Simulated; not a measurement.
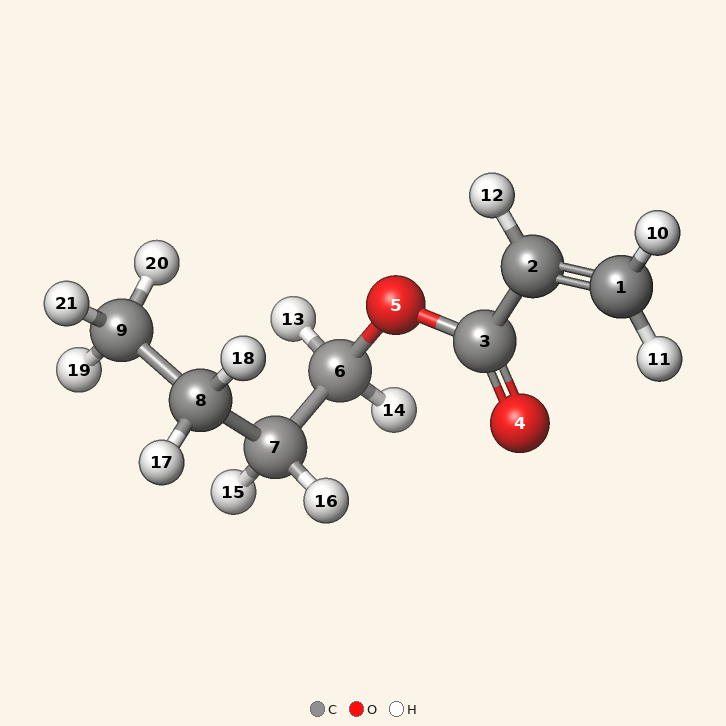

Numbered structure. Computed geometry: PBE0-D4/def2-TZVP optimisation. No frequency run is at hand to confirm it as a minimum.

Give these bond angles: C1–C2–C3, C2–C3–O5, C3–O5–C6, O5–C6–C7, O5–C6–H13, C6–C7–C8, C6–C7–H15, C7–C6–H13, C7–C8–C9, C8–C9–H20, C8–C9–H21, C9–C8–H17.

```
    angle  degrees
 C1–C2–C3    120.6
 C2–C3–O5    110.4
 C3–O5–C6    116.5
 O5–C6–C7    111.9
O5–C6–H13    104.5
 C6–C7–C8    114.7
C6–C7–H15    107.0
C7–C6–H13    111.7
 C7–C8–C9    114.2
C8–C9–H20    111.8
C8–C9–H21    111.1
C9–C8–H17    109.4
```

Run time: the PBE0-D4/def2-TZVP relaxation behind this took 37 s of wall time on one NVIDIA H100 GPU, with 5 threads of AMD EPYC 7R13. Shared host and GPU; development build.
